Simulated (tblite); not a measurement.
C₃H₉SSi (charge −1): geometry relaxation

C₃H₉SSi, charge −1, SMILES CCS[SiH-]C, computed with GFN2-xTB, R-SCC (tblite 0.8.0).

The geometry comes from this level: GFN2-xTB.

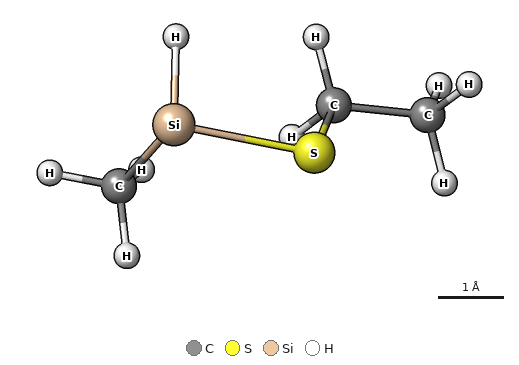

Figure 1. The input geometry (ball-and-stick view, seen at a tilt).

**Input (xtb_job.py)**
```python
import json
import numpy as np
from ase import Atoms
from ase.units import Bohr
from tblite.ase import TBLite
from ase.units import Hartree
from ase.units import Debye
from ase.optimize import LBFGS

mol = Atoms(["C", "C", "S", "Si", "C", "H", "H", "H", "H", "H", "H", "H", "H", "H"], positions=Bohr * np.array([
    [-4.033167, 1.854502, 1.652547],
    [-1.937593, 0.295856, 0.468917],
    [0.421485, -0.593223, 2.801613],
    [3.173719, -2.973276, 0.586703],
    [4.406482, -0.604731, -1.870243],
    [-3.254411, 3.579633, 2.461047],
    [-5.461120, 2.358076, 0.246231],
    [-4.931486, 0.787959, 3.165858],
    [-0.998437, 1.377648, -1.022739],
    [-2.704293, -1.442409, -0.352944],
    [1.190357, -4.247443, -0.975873],
    [2.948483, 0.325108, -3.009143],
    [5.520381, 0.880764, -0.974626],
    [5.659635, -1.598482, -3.177367],
]))
start = mol.get_positions()

mol.calc = TBLite(method="GFN2-xTB", charge=-1, multiplicity=1, verbosity=0)
opt = LBFGS(mol, trajectory="opt.traj", logfile="-")
done = opt.run(fmax=0.02, steps=300)
print("converged:", done, "after", opt.nsteps, "steps")
print(f"Energy: {mol.get_potential_energy() / Hartree:.6f} Eh")
print(f"Dipole: {np.linalg.norm(mol.get_dipole_moment()) / Debye:.4f} D")
print("Charges:", np.round(mol.get_charges(), 4))
print("Final positions (angstrom):")
for a in mol:
    print(f"{a.symbol:<2} {a.x:12.6f} {a.y:12.6f} {a.z:12.6f}")
print(f"largest displacement {np.linalg.norm(mol.positions - start, axis=1).max():.4f} angstrom")
json.dump(dict(energy=mol.get_potential_energy(), forces=mol.get_forces().tolist(), dipole=mol.get_dipole_moment().tolist(), charges=mol.get_charges().tolist(),
               symbols=mol.get_chemical_symbols(), start=start.tolist(), final=mol.positions.tolist(), success=bool(done)), open("results.json", "w"))
```

Launched with:
```bash
python xtb_job.py
```

**What the program printed**
```
Step     Time          Energy          fmax
LBFGS:    0 18:59:52     -439.412971        0.007108
converged: True after 0 steps
Energy: -16.148129 Eh
Dipole: 8.9650 D
Charges: [-0.0751  0.0618 -0.6552  0.1785 -0.1388  0.0209 -0.0088  0.0211 -0.0096
 -0.0099 -0.2018 -0.0499 -0.0549 -0.0782]
Final positions (angstrom):
C     -2.134260     0.981360     0.874490
C     -1.025330     0.156560     0.248140
S      0.223040    -0.313920     1.482550
Si     1.679460    -1.573390     0.310470
C      2.331810    -0.320010    -0.989690
H     -1.722160     1.894260     1.302330
H     -2.889900     1.247840     0.130300
H     -2.609630     0.416970     1.675300
H     -0.528350     0.729020    -0.541210
H     -1.431050    -0.763290    -0.186770
H      0.629910    -2.247650    -0.516410
H      1.560270     0.172040    -1.592370
H      2.921260     0.466080    -0.515750
H      2.994950    -0.845880    -1.681390
largest displacement 0.0000 angstrom
```

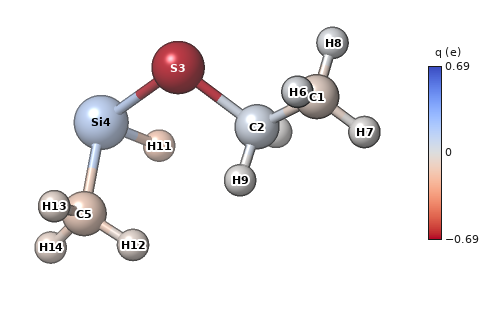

Figure 2. Mulliken charges, as the colour of each atom (ball-and-stick view, seen at a tilt; atoms are numbered from 1 in the order of the input). By element: C −0.14 to +0.06, S −0.66, Si +0.18 and H −0.20 to +0.02 e.

**Key numbers**

```json
{"quantity": "outcome", "value": "converged"}
{"quantity": "total energy", "value": "−16.148129 hartree"}
{"quantity": "largest force", "value": "0.007 eV/Å"}
{"quantity": "hardware", "value": "1 thread of Intel Xeon @ 2.50GHz (Skylake/Cascade Lake), 189 GiB of memory available, shared host"}
{"quantity": "wall time", "value": "5.2 s (CPU time 2 s; the host was busy)"}
{"quantity": "peak memory", "value": "0.11 GiB"}
```

**Notes**

Settings chosen away from the usual ones: optimiser.
